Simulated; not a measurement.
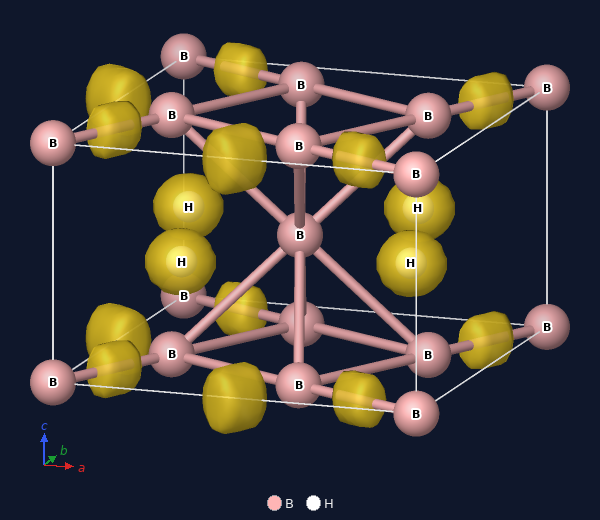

*B$_{3}$H$_{2}$. Isosurface of the electron localisation function at 0.8 (yellow), seen slightly off an axis. Core shells are left out. Sticks mark near contacts.*

Space group P4/m; built by placing these elements on a known structure type; computed pressure about −25 GPa in this cell.

The calculation used DFT, PAW plane waves, PBE.

Core electrons are frozen (PAW), and the valence fields are smoothed inside the atomic spheres.

```
B H
1.0
     4.55610    0.00000    0.00000
     0.00000    4.55610    0.00000
     0.00000    0.00000    2.90737
B H
6 4
Direct
  0.00000 0.00000 0.00000
  0.50000 0.50000 0.50000
  0.18600 0.39100 0.00000
  0.60900 0.18600 0.00000
  0.81400 0.60900 0.00000
  0.39100 0.81400 0.00000
  0.30900 0.12500 0.50000
  0.87500 0.30900 0.50000
  0.69100 0.87500 0.50000
  0.12500 0.69100 0.50000
```

### Identify the bonds, lone pairs and shells in this picture.

The surface consists of six regions between bonded B–B atoms and four regions around hydrogen nuclei, counted in one cell of 10 atoms. Regions shared between cells count once.

Values along some short contacts:
B–H (1.92 Å): the ELF climbs to about 0.95 towards the hydrogen, as it does in any bond to H. B–B (1.96 Å): the ELF peaks at about 0.90 between the atoms.

The run behind this (10 atoms in its input) took 2.2 min (wall time) on one thread (processor not recorded). The program was a development build.
